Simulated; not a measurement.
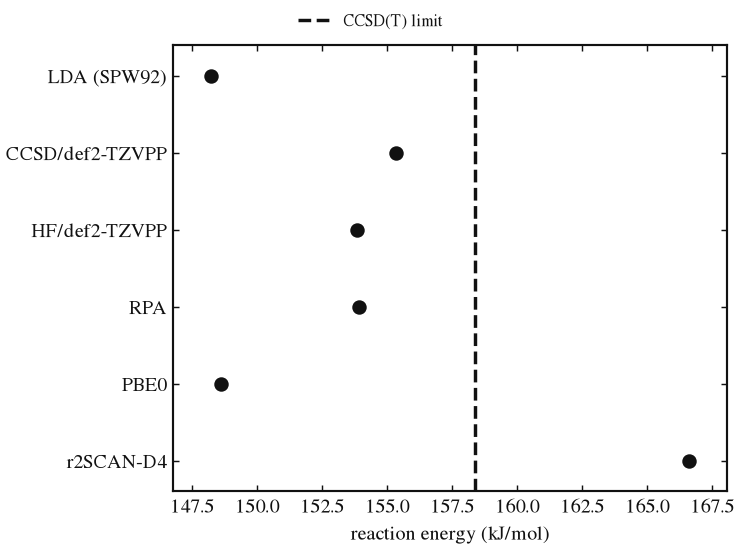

Electronic reaction energy of CH₃AlClFS (C[S][Al]([F])[Cl]) + H₂ ([H][H]) → CH₄AlClS (C[S][AlH][Cl]) + HF (F) (SMILES in brackets) at several levels (functionals in def2-TZVPP unless a basis is named), isolated molecules at PBE0-D4 triple-zeta geometries, minima by their frequencies, no zero-point or thermal terms. The line is frozen-core CCSD(T) at the basis limit (MP2 extrapolated from triple and quadruple zeta, plus CCSD(T) less MP2 in a smaller set). RPA holds a correlation term that converges slowly with the basis, so part of the distance to the limit is basis error. No dispersion term is added to PBE0. The distance of CCSD/def2-TZVPP to the limit includes basis error.

Which level comes closest to the line (CCSD(T) limit), and which misses most?

Answer. Closest CCSD/def2-TZVPP (155.3 kJ/mol), against 158.4 kJ/mol; farthest LDA (SPW92) (148.2 kJ/mol).

Give the values.

Answer.
```
          level  kJ/mol  less CCSD(T) limit
    LDA (SPW92)   148.2               −10.1
CCSD/def2-TZVPP   155.3                −3.0
  HF/def2-TZVPP   153.8                −4.5
            RPA   153.9                −4.5
           PBE0   148.6                −9.7
      r2SCAN-D4   166.6                 8.2
  CCSD(T) limit   158.4                 0.0
```

Note: one conformer of each flexible molecule.
